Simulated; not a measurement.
Single-point calculation, with input and output: SbI

System: SbI (P6₃mc, 4 atoms in the cell).
Method: DFT PBE, scalar-relativistic, plane waves, PAW, no spin polarisation.

The structure was made by swapping elements on the sites of another compound; it need not be a known phase. It belongs to a series of runs on one base structure; here: wurtzite type (P6_3mc, No. 186). Figures and captions count atoms from 1; the log counts them from 0 in places.

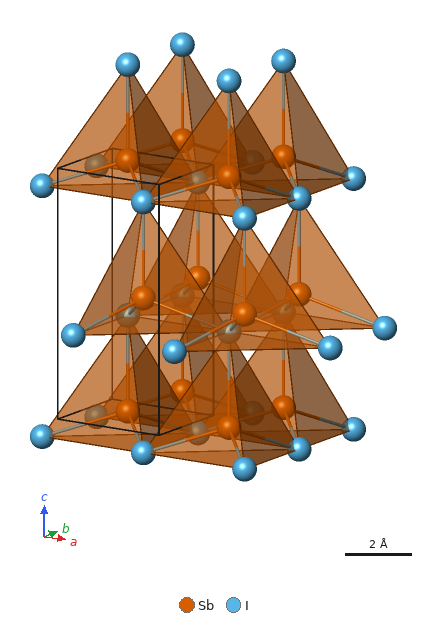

**Figure 1.** The input geometry (polyhedral view of the cell of the calculation, repeated 2 × 2 × 1, seen slightly off an axis; polyhedra are completed across the faces of the cell).

### The input
```yaml
crystal:
  lattice:
    - [4.814676, 0.0, 0.0]
    - [-2.4073379999, 4.1696317269, 0.0]
    - [0.0, 0.0, 7.7105375786]
  atoms:
    - { symbol: Sb, position: [0.3333333333, 0.6666666667, 0.0] }
    - { symbol: Sb, position: [0.6666666667, 0.3333333333, 0.5] }
    - { symbol: I, position: [0.3333333333, 0.6666666667, 0.3821] }
    - { symbol: I, position: [0.6666666667, 0.3333333333, 0.8821] }
basis:
  ecutwfc: 420
kpoints:
  mp_grid: { grid: [6, 6, 4] }
hamiltonian:
  xc: pbe
scf:
  occupations: { method: gaussian, width: 0.1 }
  lower_state_search: "off"
output:
  forces: true
  stress: true
  eigenvalues: true
```

Machine: 1 thread of Intel Xeon (Granite Rapids), 192 GiB of memory available, shared host.

Run as:
```bash
dft run input.yaml --threads 1 --pin off --max-ram 2560MiB --backend cpu --events-out ev --progress --plain --runs-dir out
```

### Log
```
Engine: dft, x86_64-unknown-linux-gnu
Pseudopotentials: kind: paw
Pseudopotential: Sb, paw, valence charge 15, recommended cutoff 420 eV (normal), Sb.paw
Pseudopotential: I, paw, valence charge 17, recommended cutoff 420 eV (normal), I.paw
Functional definition: PBE
  parameter kappa = 0.804
  parameter beta = 0.06672455060314922
  exchange = pbe_x(kappa = kappa, mu = beta*pi^2/3)
  correlation = pbe_c(beta = beta)
Crystal: 4 atoms, lattice volume = 154.792 Å³
Basis set: ecut = 420 eV, 2989 PW (Γ), exchange–correlation on 72×72×108 points (8 copies of the dense FFT grid, shifted against one another)
Bands: 39, of which v1, the nominal top of the filled ones, is band 32 counted from 1 (31 counted from 0)
Symmetry: 12 space group operations
Space group: P63mc (ITA 186), of the structure as read, at distance tolerance 5.4e-5 Å
k-points: 21 of 144 (time reversal used)
Non-local potential: Sb, projectors of the file, l = 0: 2, l = 1: 2, l = 2: 2, l = 3: 2
Non-local potential: I, projectors of the file, l = 0: 2, l = 1: 2, l = 2: 2, l = 3: 2
PAW form: soft (Blöchl's): semilocal exchange-correlation on the pseudo side does not see the compensation charge
PAW one-centre angular grid: Sb, 590 points (default); XC on 64 Gauss nodes
PAW one-centre angular grid: I, 590 points (default); XC on 64 Gauss nodes
Initial density: superposition of atomic densities (neutral atoms: chi_scale 0, normalization atom), corrected by the library's trained network
Initial wavefunctions: pseudopotential atomic-orbital guess
Functional: x = pbe(κ = 0.804, μ = 0.2195149727645171), c = pbe(β = 0.06672455060314922)
SCF iter   1: F=—  HF=-27990.698227 eV  |F-HF|=—  |Δ(HF+E_count)|=         —  Δρ=2.50e-3  dr2=1.56e-2  ethr=1.77e-3  ⟨swp⟩=10.0  Hψ=3987  notcnv=0
preconditioner: auto → LDOS  [metal: Δε(μ)=0.096 eV  Ē_g=8.962 eV  σ=0.100 eV  W_gap=0.45  n_scr=34 (ndim 8)  ℏωp=14.6 eV  f_vac=0.127  D(μ)=3.37/eV (n_scr^D=22)  β→1.0]
SCF iter   2: F=—  HF=-27990.700876 eV  |F-HF|=—  |Δ(HF+E_count)|=   2.65e-3  Δρ=1.04e-3  dr2=1.96e-3  ethr=2.43e-5  ⟨swp⟩=2.0  Hψ=1555  notcnv=0  defer=32
SCF iter   3: F=—  HF=-27990.701681 eV  |F-HF|=—  |Δ(HF+E_count)|=   8.05e-4  Δρ=6.79e-4  dr2=8.80e-4  ethr=3.07e-6  ⟨swp⟩=2.0  Hψ=1254  notcnv=0  defer=32
SCF iter   4: F=—  HF=-27990.701480 eV  |F-HF|=—  |Δ(HF+E_count)|=   2.01e-4  Δρ=1.79e-4  dr2=7.03e-5  ethr=1.37e-6  ⟨swp⟩=2.0  Hψ=1248  notcnv=0  defer=32
SCF iter   5: F=—  HF=-27990.701505 eV  |F-HF|=—  |Δ(HF+E_count)|=   2.46e-5  Δρ=5.62e-5  dr2=8.55e-6  ethr=1.10e-7  ⟨swp⟩=2.0  Hψ=1266  notcnv=0  defer=32
SCF iter   6: F=—  HF=-27990.701507 eV  |F-HF|=—  |Δ(HF+E_count)|=   2.27e-6  Δρ=2.19e-5  dr2=9.09e-7  ethr=1.34e-8  ⟨swp⟩=2.0  Hψ=1386  notcnv=0  defer=32
SCF iter   7: F=—  HF=-27990.701508 eV  |F-HF|=—  |Δ(HF+E_count)|=   2.91e-7  Δρ=8.75e-6  dr2=1.30e-7  ethr=1.42e-9  ⟨swp⟩=2.0  Hψ=1473  notcnv=0  defer=32
SCF iter   8: F=-27990.701508 eV  HF=-27990.701508 eV  |F-HF|=4.78e-9  |Δ(HF+E_count)|=   4.59e-9  Δρ=2.34e-6  dr2=8.07e-9  ethr=1.56e-10  ⟨swp⟩=11.4  Hψ=3770  notcnv=0
SCF 1 converged in 8 iterations: F = -27990.701508 eV  dr2 = 8.07e-9
  greatest PAW one-centre occupation: 0.999 electrons in one spin orbital (limit 2), on the I atom at site 3 (counted from 0), in its partial waves of l = 2
```

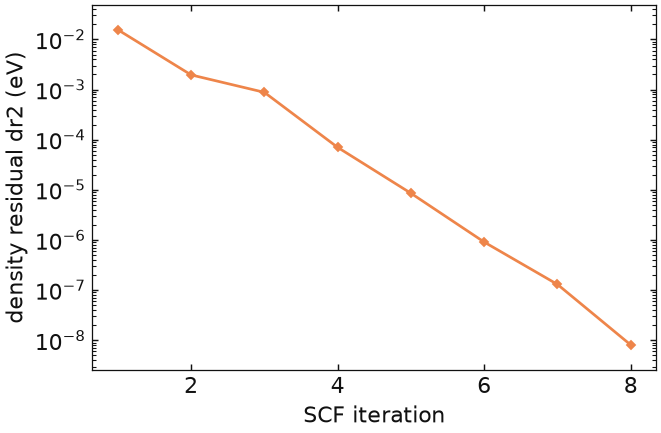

**Figure 2.** Convergence of the self-consistent field: density residual dr2 against the SCF iteration. The residual falls at every step.

```
SCF converged after 8 iterations
Free energy (F): -27990.701508 eV
Harris-Foulkes:  -27990.701508 eV  (|F-HF|=4.78e-9)
Internal energy: -27990.685240 eV  (E = F + TS)
E sigma→0 (E₀):  -27990.693374 eV
Entropy (-TS):   -0.016267 eV (-4.067 meV/atom)
Fermi energy:    7.613283 eV
--- Per-component energies (eV) ---
  E_band       = -1191.277733
  E_kinetic    = 797.645768
  E_local      = -8010.360168  (includes V_loc(G=0)·N_el)
  E_nonlocal   = 537.444060
  E_hartree    = 3871.480902
  E_xc         = -535.112611
  E_vxc        = -452.033873  (∫ρ·V_xc dr)
  E_paw        = -18774.788669  (= ΣΔE_a)
  E_vpaw       = -1806.940263  (= ΣTr[D̂ρ^β])
  E_aug_tail   = -0.000033  (compensation charges beyond the density's cutoff)
  E_ewald      = -5876.994490
  E_smearing   = -0.016267  (= −TS)
  E_closure    = 0.000000  (closes the sum)
  Σ components = -27990.701508   (vs F -27990.701508, Δ=0.00e0)
--- Forces (eV/Å), atoms counted from 1 ---
  atom   1  Sb     0.00000000     0.00000000    -0.54041059
  atom   2  Sb     0.00000000    -0.00000000    -0.54041059
  atom   3  I     -0.00000000     0.00000000     0.54043349
  atom   4  I      0.00000000    -0.00000000     0.54043349
  max |Σ_I F_I| component: 4.58e-5 eV/Å
--- Stress (GPa, compression-positive) ---
        8.495927      -0.000000       0.000000
        0.000000       8.495927      -0.000000
       -0.000000      -0.000000      10.665970
  P = ⅓ Tr σ = 9.2193 GPa (92.193 kbar)
--- Band table (eV; the first three rows and the last of 21) ---
  k-point 0: bands = ["-39.1615", "-39.1615", "-39.1615", "-39.1615", "-39.1466", "-39.1466", "-39.1465", "-39.1465", "-39.1449", "-39.1449", "-21.8869", "-21.8869", "-21.8868", "-21.8868", "-21.8518", "-21.8513", "-21.8513", "-21.8506", "-21.8502", "-21.8502", "-7.6426", "-7.0699", "-2.0804", "-0.0492", "2.6157", "2.6157", "3.2050", "3.2050", "3.2117", "3.3425", "6.9127", "6.9127", "7.1285", "8.0316", "8.0316", "9.7659", "10.9501", "12.0319", "12.0319"]
  k-point 1: bands = ["-39.1615", "-39.1615", "-39.1615", "-39.1615", "-39.1465", "-39.1465", "-39.1465", "-39.1465", "-39.1449", "-39.1449", "-21.8869", "-21.8869", "-21.8868", "-21.8868", "-21.8516", "-21.8511", "-21.8511", "-21.8508", "-21.8503", "-21.8503", "-7.5709", "-7.1689", "-1.8247", "-0.4276", "2.6899", "2.6899", "3.1036", "3.1036", "3.3270", "3.5200", "7.0685", "7.0685", "7.1212", "7.8492", "7.8492", "8.9429", "11.3728", "12.3471", "12.3471"]
  k-point 2: bands = ["-39.1615", "-39.1615", "-39.1615", "-39.1615", "-39.1465", "-39.1465", "-39.1465", "-39.1465", "-39.1449", "-39.1449", "-21.8868", "-21.8868", "-21.8868", "-21.8868", "-21.8512", "-21.8512", "-21.8507", "-21.8507", "-21.8507", "-21.8507", "-7.3832", "-7.3832", "-1.1776", "-1.1776", "2.8836", "2.8836", "2.8836", "2.8836", "3.5496", "3.5496", "7.4464", "7.4464", "7.4464", "7.4464", "7.7016", "7.7016", "12.0985", "12.0985", "13.2536"]
  k-point 20: bands = ["-39.1615", "-39.1615", "-39.1615", "-39.1615", "-39.1465", "-39.1465", "-39.1465", "-39.1465", "-39.1448", "-39.1448", "-21.8876", "-21.8876", "-21.8854", "-21.8854", "-21.8518", "-21.8518", "-21.8511", "-21.8511", "-21.8492", "-21.8492", "-6.9190", "-6.9190", "-2.4805", "-2.4805", "1.6741", "1.6741", "2.5503", "2.5503", "4.7697", "4.7697", "7.8390", "7.8390", "8.6666", "8.6666", "8.7259", "8.7259", "11.6386", "11.6386", "13.6628"]
```

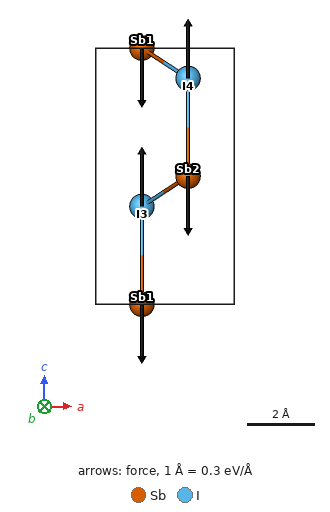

**Figure 3.** Forces on the atoms as black arrows (ball-and-stick view of the cell of the calculation, along the b axis; atoms are numbered from 1 in the order of the input). The largest act on I3, I4 (0.54 eV/Å); Sb1, Sb2 (0.54 eV/Å). The geometry is not a stationary point of this energy.

### Key numbers

```csv
quantity,value
outcome,converged
space group (tolerance 0.01 Å),P6₃mc (186)
electrons treated,64
free energy,−27990.7015 eV
Fermi energy,7.613 eV
gap on the k-point mesh,none (metallic)
pressure,9.22 GPa
largest force (length of the vector),0.540 eV/Å
wall time,6.7 s
peak memory,0.46 GiB
```

### Notes

The cell is under a pressure of 9.2 GPa at this level, so it is not at its equilibrium volume.
